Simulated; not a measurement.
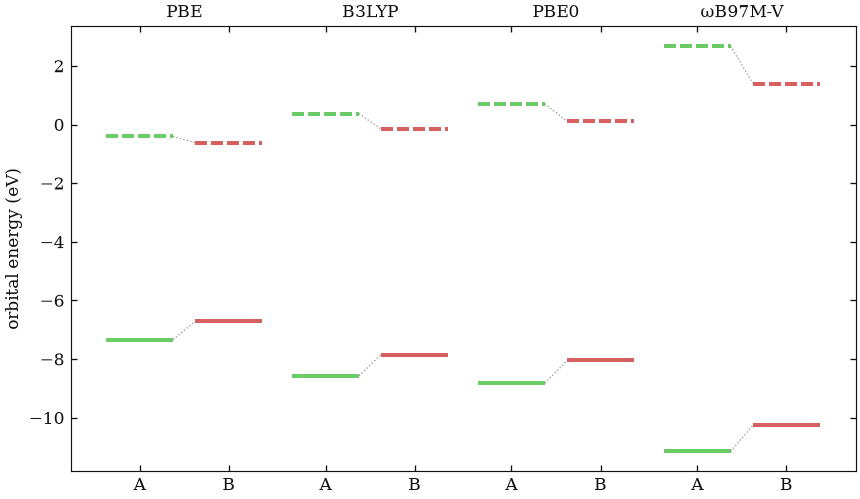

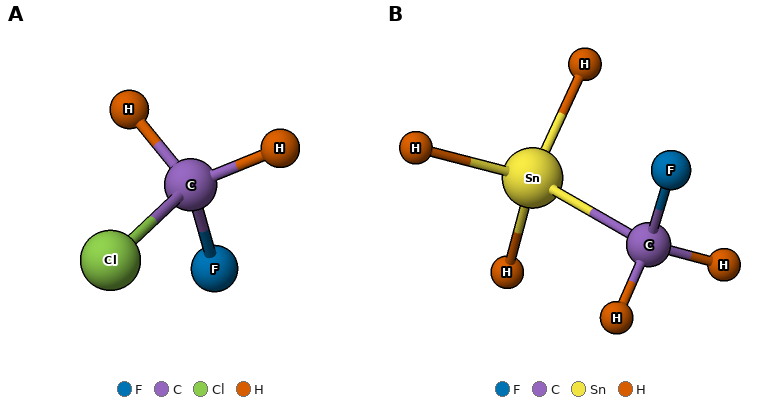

One change: A, CH₂ClF (SMILES FCCl), becomes B, CH₅FSn (SMILES F[CH2][SnH3]). Cl on C is replaced by SnH₃. HOMO (solid) and LUMO (dashed) computed in def2-TZVPP at PBE0-D4/def2-TZVP geometries, both minima by their frequencies, gas phase. Empty levels above zero depend strongly on the basis.

What does the change do to HOMO and LUMO?

Answer. PBE: the HOMO rises by 0.63 eV, the LUMO falls by 0.22 eV, and the separation goes from 6.93 to 6.09 eV. B3LYP: the HOMO rises by 0.73 eV, the LUMO falls by 0.53 eV, and the separation goes from 8.94 to 7.68 eV. PBE0: the HOMO rises by 0.77 eV, the LUMO falls by 0.60 eV, and the separation goes from 9.53 to 8.16 eV. ωB97M-V: the HOMO rises by 0.89 eV, the LUMO falls by 1.27 eV, and the separation goes from 13.82 to 11.66 eV.

Do the functionals agree on the effect?

Answer. They agree on the direction for both levels; the HOMO shift lies between 0.63 and 0.89 eV and the LUMO shift between −1.27 and −0.22 eV, while the separations themselves differ by up to 6.9 eV between functionals.

Known limits of this run: core potentials past krypton; spin-orbit coupling is left out, and with Sn it can shift these values.
